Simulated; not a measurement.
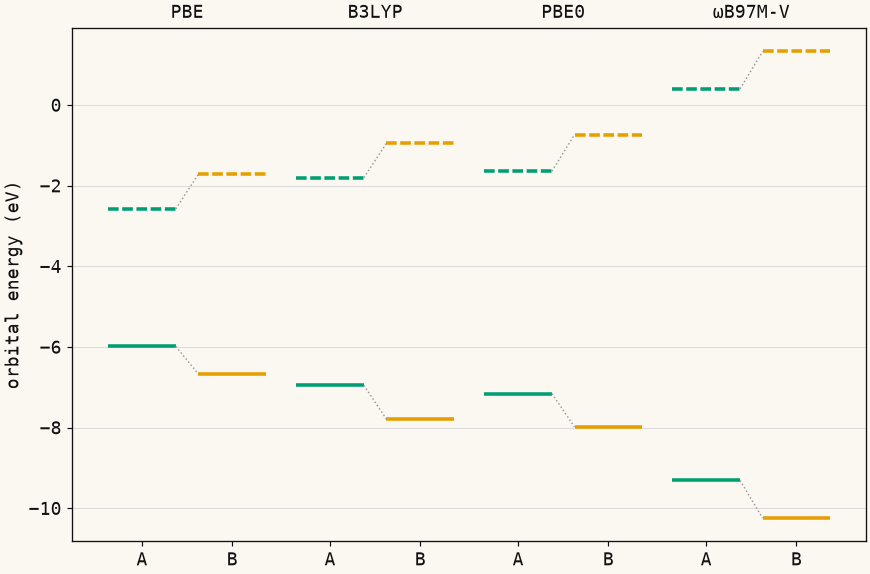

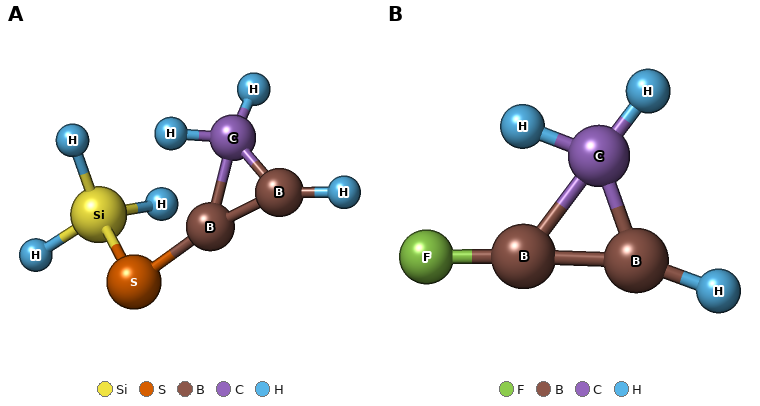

One change: A, CH₆B₂SSi (SMILES [SiH3]SB1BC1), becomes B, CH₃B₂F (SMILES FB1BC1). SiH₃S (bound through S) on B is replaced by F. HOMO (solid) and LUMO (dashed) computed in def2-TZVPP at PBE0-D4/def2-TZVP geometries, both minima by their frequencies, gas phase. Empty levels above zero depend strongly on the basis.

What does the change do to HOMO and LUMO?

PBE: the HOMO falls by 0.69 eV, the LUMO rises by 0.86 eV, and the separation goes from 3.41 to 4.96 eV. B3LYP: the HOMO falls by 0.84 eV, the LUMO rises by 0.85 eV, and the separation goes from 5.15 to 6.84 eV. PBE0: the HOMO falls by 0.83 eV, the LUMO rises by 0.91 eV, and the separation goes from 5.52 to 7.25 eV. ωB97M-V: the HOMO falls by 0.93 eV, the LUMO rises by 0.93 eV, and the separation goes from 9.71 to 11.57 eV.

Do the functionals agree on the effect?

They agree on the direction for both levels; the HOMO shift lies between −0.93 and −0.69 eV and the LUMO shift between 0.85 and 0.93 eV, while the separations themselves differ by up to 6.6 eV between functionals.

Caveats: one conformer of each flexible molecule.
